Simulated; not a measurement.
```sh
dft run in.yaml --threads 2 --pin off --events-out ev --progress --plain --max-ram 4352MiB
```

```yaml
crystal:
  periodic: [false, false, false]
  atoms:
    - {symbol: B, position_ang: [-0.017421, 0.686985, -0.020449]}
    - {symbol: Si, position_ang: [-1.152916, -0.966472, 0.743763]}
    - {symbol: C, position_ang: [0.334364, -0.709964, -0.171253]}
    - {symbol: Cl, position_ang: [1.600393, -1.557327, -0.901465]}
    - {symbol: H, position_ang: [-1.116290, 0.764614, 0.643461]}
    - {symbol: H, position_ang: [0.351868, 1.782163, -0.294055]}
basis:
  gaussian: {orbitals: def2-TZVPP}
correlation: {method: ccsd_t}
```

What structure does this define?

The molecule is CH2BClSi. The point group is Cs. All atoms lie on one plane.

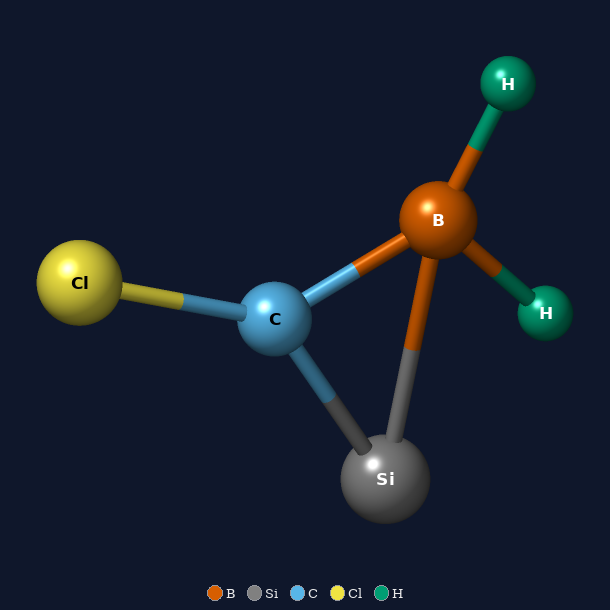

The CCSD(T)/def2-TZVPP run behind this (6 atoms in its input) took 36 s (wall time) on 2 threads of Intel Xeon Platinum 8175M. The host was shared with other jobs. The program was a development build.
